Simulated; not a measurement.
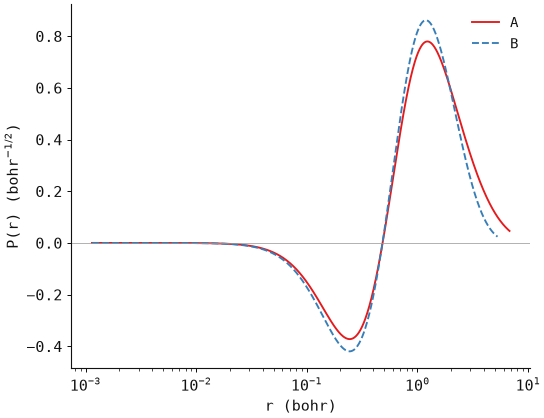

Two charge states of ruthenium were computed: Ru in [Kr] 4d8 (both spins equally filled); Ru²⁺ in [Kr] 4d6 (both spins equally filled). Level of theory: scalar-relativistic Kohn-Sham, PBE, spin-polarised, spherical densities, point nucleus. Computed with the in-house radial solver.

The plot shows P(r) = r R(r) of the 4d down orbital in both runs (large components where relativistic).

> Assign A and B.

A is Ru in [Kr] 4d8 (both spins equally filled) (⟨r⟩ = 1.82 bohr, eigenvalue −3.15 eV); B is Ru²⁺ in [Kr] 4d6 (both spins equally filled) (⟨r⟩ = 1.53 bohr, eigenvalue −24.1 eV). Fewer electrons screen less, so the orbital shrinks.

Time and hardware: of two timed runs behind this, the shorter took 0.17 s of wall time and the longer 3.5 s, on one thread (processor not recorded).
